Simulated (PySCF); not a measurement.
NMR shielding calculation of C9H14OSi

System: C9H14OSi.
Method: GIAO PBE0/6-31G* NMR shielding, non-relativistic, gas phase (PySCF 2.14.0).

The geometry comes from this level: GFN2-xTB. Figures and captions count atoms from 1; the log counts them from 0 in places.

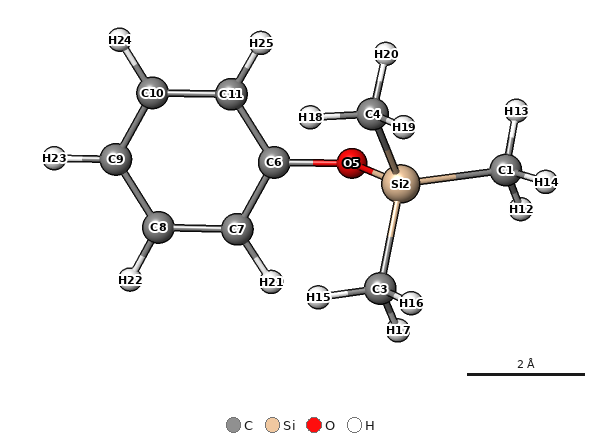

Fig. 1: The input geometry (ball-and-stick view, seen at a tilt; atoms are numbered from 1 in the order of the input).

The input
```
{"job": {"xc": "PBE0", "basis": "6-31G*", "kind": "nmr", "pop": false}, "charge": 0, "multiplicity": 1}
C     -2.803066    -0.756019     1.612429
Si    -1.618087    -0.232045     0.227589
C     -1.652124    -1.442114    -1.247051
C     -1.983423     1.529780    -0.406861
O     -0.162071    -0.283520     0.982652
C      1.089772    -0.017294     0.535562
C      1.867566    -1.033407    -0.005885
C      3.157660    -0.765742    -0.425380
C      3.678693     0.512218    -0.313424
C      2.901557     1.525359     0.222118
C      1.610495     1.266351     0.644105
H     -2.568844    -1.749292     1.981249
H     -2.755776    -0.074164     2.455207
H     -3.826731    -0.768783     1.254392
H     -0.873727    -1.202874    -1.967455
H     -2.601921    -1.414915    -1.771120
H     -1.489810    -2.465631    -0.920363
H     -1.215512     1.862753    -1.100861
H     -2.936286     1.584047    -0.923194
H     -2.015489     2.244345     0.411104
H      1.447493    -2.023969    -0.089550
H      3.758332    -1.559845    -0.843964
H      4.686061     0.717735    -0.642855
H      3.301850     2.524719     0.310102
H      0.992453     2.046452     1.061360
```

The first line tells a small driver script what to run in PySCF; the rest is the geometry in Å.

Launch command:
```bash
OMP_NUM_THREADS=1 python <driver script> task.json out
```

Output
```
coarse grid: 21168 points
cycle   1  E = -715.4861352599  dE =  1.565e+00  |g| = 7.891e-01  |ddm| = 4.658e+00
cycle   2  E = -715.4391769832  dE =  4.696e-02  |g| = 9.430e-01  |ddm| = 1.500e+00
cycle   3  E = -715.6246756514  dE = -1.855e-01  |g| = 1.455e-01  |ddm| = 8.707e-01
cycle   4  E = -715.6288830458  dE = -4.207e-03  |g| = 2.785e-02  |ddm| = 1.402e-01
cycle   5  E = -715.6290381630  dE = -1.551e-04  |g| = 1.104e-02  |ddm| = 3.245e-02
cycle   6  E = -715.6290682648  dE = -3.010e-05  |g| = 3.055e-03  |ddm| = 1.398e-02
cycle   7  E = -715.6290706408  dE = -2.376e-06  |g| = 9.746e-04  |ddm| = 3.982e-03
final grid: 199216 points
cycle   8  E = -715.5222924090  dE = -3.605e-05  |g| = 1.159e-02  |ddm| = 2.958e-02
cycle   9  E = -715.5222731584  dE =  1.925e-05  |g| = 1.533e-02  |ddm| = 2.273e-02
cycle  10  E = -715.5223246406  dE = -5.148e-05  |g| = 2.134e-03  |ddm| = 1.328e-02
cycle  11  E = -715.5223255993  dE = -9.587e-07  |g| = 2.050e-04  |ddm| = 2.029e-03
cycle  12  E = -715.5223256050  dE = -5.708e-09  |g| = 1.336e-04  |ddm| = 3.164e-04
cycle  13  E = -715.5223256097  dE = -4.704e-09  |g| = 3.788e-05  |ddm| = 1.702e-04
cycle  14  E = -715.5223256101  dE = -3.906e-10  |g| = 8.006e-06  |ddm| = 4.722e-05
```

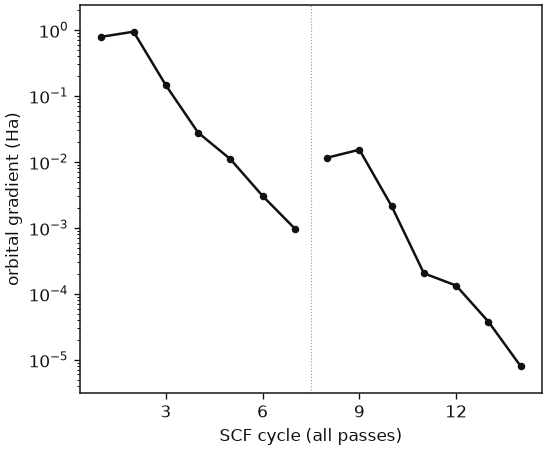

Fig. 2: Convergence of the self-consistent field: orbital gradient against the SCF cycle. The dotted line marks the change from a coarse to the final integration grid. The first 7 cycles use a coarse grid, the final grid takes over at cycle 8, and the field converges after 14 cycles in all.

```
converged SCF energy = -715.5223256101

GIAO shielding tensors (ppm)
atom      isotropic    diamagn.    paramagn.     s11        s22        s33       span
  0 C      194.626     251.985     -57.359    187.424    193.964    202.490     15.065
  1 Si     398.703     884.023    -485.321    385.048    387.542    423.519     38.471
  2 C      195.689     255.017     -59.327    187.470    196.923    202.674     15.204
  3 C      195.692     254.976     -59.284    187.482    196.918    202.675     15.193
  4 O      225.572     398.972    -173.399    200.250    204.978    271.488     71.239
  5 C       49.137     250.959    -201.822    -35.984     53.082    130.313    166.297
  6 C       80.968     263.494    -182.526      0.344     68.975    173.585    173.241
  7 C       73.092     257.315    -184.223    -22.826     58.223    183.877    206.703
  8 C       80.531     255.931    -175.400    -12.515     65.463    188.646    201.161
  9 C       73.097     257.297    -184.200    -22.812     58.223    183.878    206.690
 10 C       80.967     263.458    -182.490      0.356     68.959    173.588    173.232
 11 H       31.980      31.171       0.809     27.547     29.996     38.397     10.850
 12 H       31.981      31.154       0.827     27.548     29.996     38.399     10.851
 13 H       32.566      29.691       2.875     28.560     29.803     39.335     10.775
 14 H       32.125      34.440      -2.315     27.763     31.339     37.274      9.510
 15 H       32.593      31.431       1.162     28.117     30.043     39.618     11.501
 16 H       32.209      32.803      -0.594     28.673     29.331     38.624      9.950
 17 H       32.123      34.413      -2.290     27.761     31.337     37.272      9.511
 18 H       32.593      31.409       1.184     28.117     30.045     39.617     11.500
 19 H       32.208      32.758      -0.550     28.672     29.328     38.623      9.952
 20 H       25.435      35.009      -9.574     21.546     24.371     30.389      8.843
 21 H       25.010      28.294      -3.284     21.338     25.576     28.115      6.777
 22 H       25.335      25.796      -0.461     21.851     26.538     27.615      5.763
 23 H       25.009      28.245      -3.236     21.339     25.576     28.112      6.773
 24 H       25.436      34.956      -9.520     21.546     24.371     30.391      8.845
```

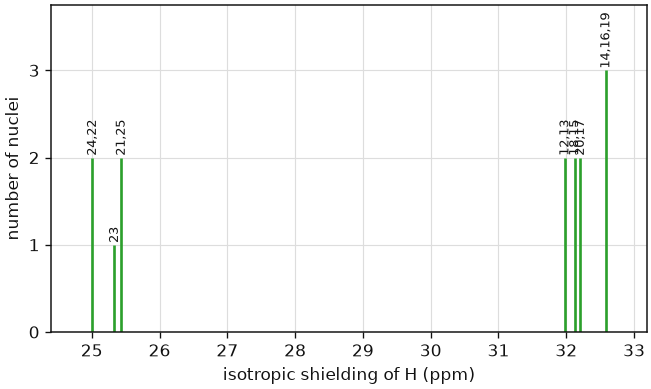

Fig. 3: Isotropic shieldings of the hydrogen nuclei in this fixed geometry, labelled by atom number; shielding grows to the right, so chemical shift grows to the left. The least shielded is H24 (25.0 ppm), the most shielded H19 (32.6 ppm).

Key numbers

```csv
quantity,value
outcome,converged
total energy,−715.522326 hartree
HOMO,−6.42 eV
LUMO,0.26 eV
dipole moment,1.11 D
"isotropic shielding, C",49.1 to 195.7 ppm
"isotropic shielding, Si",398.7 ppm
"isotropic shielding, O",225.6 ppm
"isotropic shielding, H",25.0 to 32.6 ppm
hardware,"1 CPU thread, shared host"
wall time,41 s
peak memory,1 GiB
```

Hardware used: one thread of Arm Neoverse V1. The machine was shared with other jobs.
